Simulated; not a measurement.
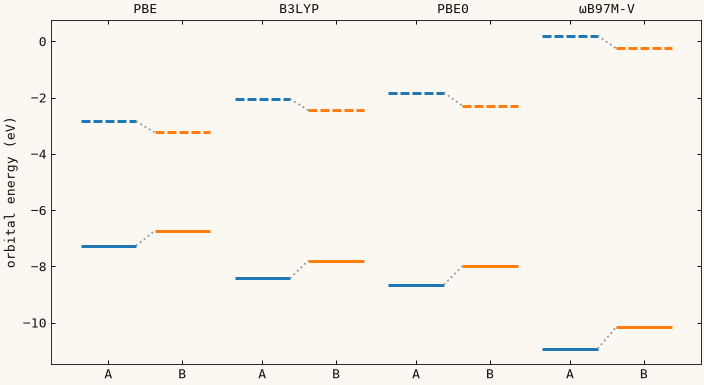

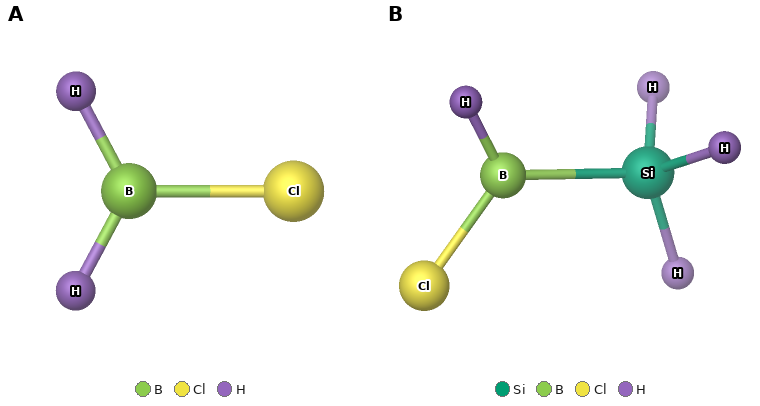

One change: A, BH₂Cl (SMILES BCl), becomes B, BSiH₄Cl (SMILES [SiH3]BCl). H on B is replaced by SiH₃. HOMO (solid) and LUMO (dashed) computed in def2-TZVPP at PBE0-D4/def2-TZVP geometries, both minima by their frequencies, gas phase. Empty levels above zero depend strongly on the basis.

What does the change do to HOMO and LUMO?

Answer. PBE: the HOMO rises by 0.53 eV, the LUMO falls by 0.39 eV, and the separation goes from 4.43 to 3.50 eV. B3LYP: the HOMO rises by 0.63 eV, the LUMO falls by 0.41 eV, and the separation goes from 6.38 to 5.34 eV. PBE0: the HOMO rises by 0.65 eV, the LUMO falls by 0.46 eV, and the separation goes from 6.83 to 5.71 eV. ωB97M-V: the HOMO rises by 0.77 eV, the LUMO falls by 0.45 eV, and the separation goes from 11.13 to 9.90 eV.

Do the functionals agree on the effect?

Answer. They agree on the direction for both levels; the HOMO shift lies between 0.53 and 0.77 eV and the LUMO shift between −0.46 and −0.39 eV, while the separations themselves differ by up to 6.7 eV between functionals.
